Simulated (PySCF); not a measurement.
# NMR shielding calculation, with input and output: C5H3F2OS2 (charge −1)

- system: C5H3F2OS2, charge −1, SMILES FC(F)Oc1ccsc1[S-]
- method: GIAO CAM-B3LYP/pcSseg-1 NMR shielding, non-relativistic, gas phase (PySCF 2.14.0)

The geometry comes from this level: GFN2-xTB. It belongs to a series of runs on one base structure; here: CAM-B3LYP/pcSseg-1; guess huckel; damp 0.2. Figures and captions count atoms from 1; the log counts them from 0 in places.

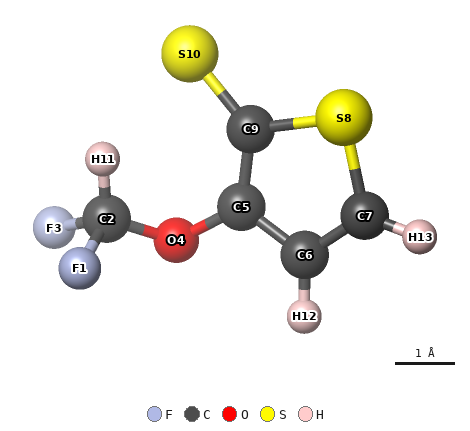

Fig. 1: The input geometry (ball-and-stick view, seen at a tilt; atoms are numbered from 1 in the order of the input).

### The input
```
{"job": {"kind": "nmr", "xc": "CAM-B3LYP", "basis": "pcSseg-1", "pop": false, "scf": {"guess": "huckel", "damp": 0.2}}, "charge": -1, "multiplicity": 1}
F      2.630002    -0.541575    -0.836570
C      2.044819    -0.366008     0.406446
F      2.902775    -0.993486     1.247441
O      0.857262    -0.966229     0.472976
C     -0.271106    -0.180585     0.135070
C     -1.269557    -0.746331    -0.683143
C     -2.323907     0.080886    -0.886643
S     -2.099951     1.600560    -0.081751
C     -0.524630     1.101610     0.578785
S      0.399002     2.124212     1.543287
H      2.052736     0.713781     0.625098
H     -1.183995    -1.740904    -1.085570
H     -3.217839    -0.085444    -1.453153
```

The first line tells a small driver script what to run in PySCF; the rest is the geometry in Å.

Command:
```bash
OMP_NUM_THREADS=1 python <driver script> task.json out
```

### Log
```
damping 0.20 in the first 6 cycles
final grid: 130064 points
cycle   1  E = -1255.4555375245  dE =  4.266e+00  |g| = 5.519e+00  |ddm| = 6.330e+00
cycle   2  E = -1229.5470577250  dE =  2.591e+01  |g| = 9.375e+00  |ddm| = 5.437e+01
cycle   3  E = -1124.6363451820  dE =  1.049e+02  |g| = 1.920e+01  |ddm| = 5.882e+01
cycle   4  E = -1052.3613467384  dE =  7.227e+01  |g| = 2.228e+01  |ddm| = 3.254e+01
cycle   5  E = -1034.3302721370  dE =  1.803e+01  |g| = 1.758e+01  |ddm| = 2.672e+01
cycle   6  E = -468.1031993740  dE =  5.662e+02  |g| = 3.409e+01  |ddm| = 2.763e+01
cycle   7  E = -581.3328207042  dE = -1.132e+02  |g| = 3.562e+01  |ddm| = 3.781e+01
cycle   8  E = -1081.5540322875  dE = -5.002e+02  |g| = 1.615e+01  |ddm| = 4.183e+01
cycle   9  E = -1034.1809908181  dE =  4.737e+01  |g| = 2.059e+01  |ddm| = 4.557e+01
cycle  10  E = -1160.4667913780  dE = -1.263e+02  |g| = 1.413e+01  |ddm| = 3.105e+01
cycle  11  E = -1234.9498064444  dE = -7.448e+01  |g| = 8.731e+00  |ddm| = 6.191e+01
cycle  12  E = -1207.5569725203  dE =  2.739e+01  |g| = 1.106e+01  |ddm| = 6.286e+01
cycle  13  E = -1262.7727904301  dE = -5.522e+01  |g| = 1.772e+00  |ddm| = 2.100e+01
cycle  14  E = -1262.4246269213  dE =  3.482e-01  |g| = 2.200e+00  |ddm| = 3.266e+00
cycle  15  E = -1263.4366304409  dE = -1.012e+00  |g| = 2.688e-01  |ddm| = 2.082e+00
cycle  16  E = -1263.4454229427  dE = -8.793e-03  |g| = 2.018e-01  |ddm| = 4.650e-01
cycle  17  E = -1263.4555700896  dE = -1.015e-02  |g| = 2.932e-02  |ddm| = 1.963e-01
cycle  18  E = -1263.4558600081  dE = -2.899e-04  |g| = 1.403e-02  |ddm| = 6.034e-02
cycle  19  E = -1263.4559351976  dE = -7.519e-05  |g| = 5.390e-03  |ddm| = 2.825e-02
cycle  20  E = -1263.4559481356  dE = -1.294e-05  |g| = 1.509e-03  |ddm| = 1.197e-02
cycle  21  E = -1263.4559492909  dE = -1.155e-06  |g| = 1.034e-03  |ddm| = 3.478e-03
cycle  22  E = -1263.4559497013  dE = -4.105e-07  |g| = 2.116e-04  |ddm| = 2.193e-03
cycle  23  E = -1263.4559497221  dE = -2.074e-08  |g| = 1.094e-04  |ddm| = 5.511e-04
cycle  24  E = -1263.4559497259  dE = -3.849e-09  |g| = 3.250e-05  |ddm| = 1.977e-04
cycle  25  E = -1263.4559497263  dE = -3.545e-10  |g| = 2.323e-05  |ddm| = 8.989e-05
converged SCF energy = -1263.4559497263

GIAO shielding tensors (ppm)
atom      isotropic    diamagn.    paramagn.     s11        s22        s33       span
  0 F      271.345     474.984    -203.639    170.095    273.933    370.007    199.912
  1 C       61.847     239.266    -177.420     39.024     64.438     82.078     43.053
  2 F      286.239     469.848    -183.609    183.630    313.863    361.223    177.594
  3 O      196.411     401.755    -205.343    140.200    214.599    234.435     94.235
  4 C       36.012     248.762    -212.750    -36.382     51.570     92.848    129.231
  5 C       56.293     249.833    -193.540    -26.903     56.836    138.946    165.849
  6 C       73.511     259.977    -186.466     -9.356     79.914    149.976    159.331
  7 S      233.558    1056.463    -822.905     -8.136    341.861    366.950    375.085
  8 C        4.409     257.844    -253.435    -75.280     -8.365     96.872    172.152
  9 S      507.325    1057.201    -549.876    325.154    478.556    718.265    393.111
 10 H       21.307      27.143      -5.836     13.485     19.186     31.251     17.765
 11 H       25.626      31.596      -5.970     23.077     26.051     27.750      4.673
 12 H       26.613      31.469      -4.856     23.900     25.662     30.276      6.376
```

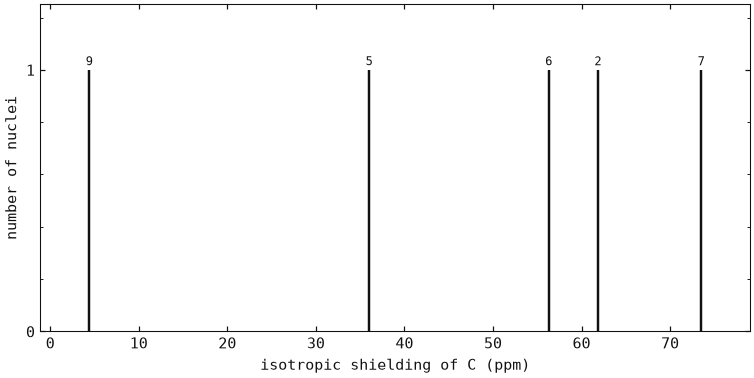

Fig. 2: Isotropic shieldings of the carbon nuclei in this fixed geometry, labelled by atom number; shielding grows to the right, so chemical shift grows to the left. The least shielded is C9 (4.4 ppm), the most shielded C7 (73.5 ppm).

### Key numbers

```tsv
quantity	value
outcome	converged
total energy	−1263.455950 hartree
HOMO	−1.93 eV
LUMO	4.77 eV
isotropic shielding, F	271.3 to 286.2 ppm
isotropic shielding, C	4.4 to 73.5 ppm
isotropic shielding, O	196.4 ppm
isotropic shielding, S	233.6 to 507.3 ppm
isotropic shielding, H	21.3 to 26.6 ppm
hardware	1 CPU thread, shared host
wall time	68 s
peak memory	1 GiB
```

### Remarks

Settings chosen away from the usual ones: CAM-B3LYP/pcSseg-1; guess huckel; damp 0.2.

Hardware: one thread of Arm Neoverse V1. The machine was shared with other jobs.
